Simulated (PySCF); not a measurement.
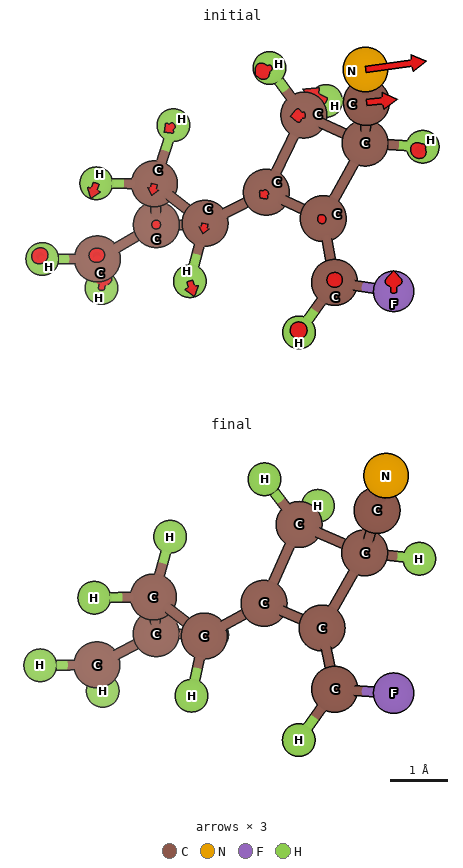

The structure of C10H10FN before (top) and after (bottom) a relaxation, at one scale. The red arrows give the displacements, magnified 3 times.

A ball-and-stick model, seen from a free direction.

The start comes from GFN2-xTB.

These are results of PBE0-D3(BJ)/def2-SVP geometry optimisation, gas phase in PySCF, not measurements. 

### Describe what moved and what it gained.

The largest move after the best rigid fit is that of the N atom, 0.37 Å. Largest moves by element: N 0.37 Å, H 0.20 Å, C 0.19 Å, F 0.17 Å. Near-neighbour distances that change, for instance: C–C 1.436 → 1.454 Å, C–F 1.343 → 1.326 Å, C–H 1.078 → 1.095 Å, C–N 1.143 → 1.157 Å. Among the angles between lasting bonds that change: C–C–H 115.2° → 112.7°, C–C–C 110.0° → 112.2°, C–C–C 114.5° → 116.7°. Over 11 geometry steps the energy falls by 0.097 eV. The largest force component goes from 1.4 to 0.017 eV/Å. The run took about 8 core-minutes on a shared host.
